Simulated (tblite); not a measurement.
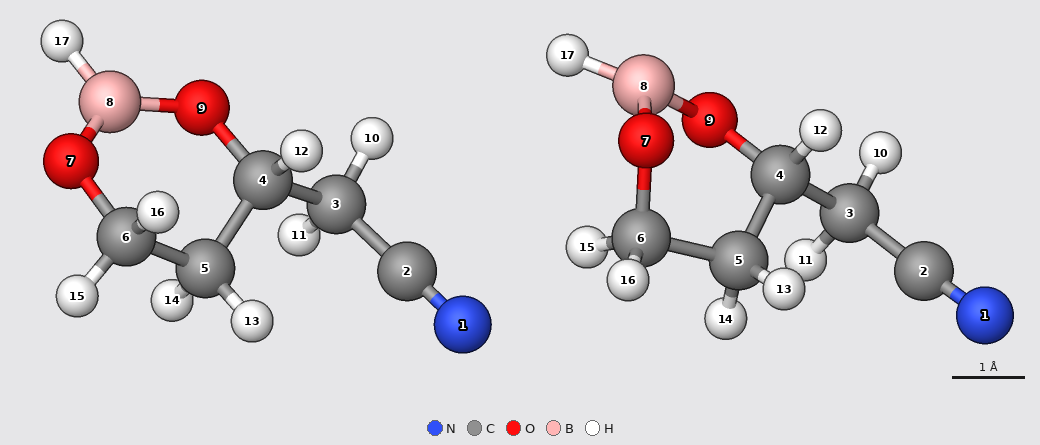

Two geometries of C5H8BNO2, drawn at one scale. One is the start of a relaxation, the other its converged end. A ball-and-stick model, seen from a free direction.

These are results of GFN2-xTB geometry optimisation, gas phase in tblite, not measurements. 

Which of the two is the end point?

The left one is the relaxed one. Over 91 geometry steps the energy falls by 38.2 kcal/mol. The atom that moves furthest after the best rigid fit is H15 (1.41 Å). Largest moves by element: H 1.41 Å, O 1.08 Å, B 0.47 Å, C 0.26 Å, N 0.25 Å. Near-neighbour distances that change, for instance: O7–B8 1.472 → 1.347 Å, B8–O9 1.474 → 1.355 Å, C3–H11 1.131 → 1.093 Å, C4–O9 1.384 → 1.414 Å. Among the angles between lasting bonds that change: C6–O7–B8 106.0° → 119.9°, C4–O9–B8 108.5° → 119.9°, O7–B8–O9 114.9° → 124.2°. The run took 0.58 s on 1 thread of Arm Neoverse V1 (shared host).
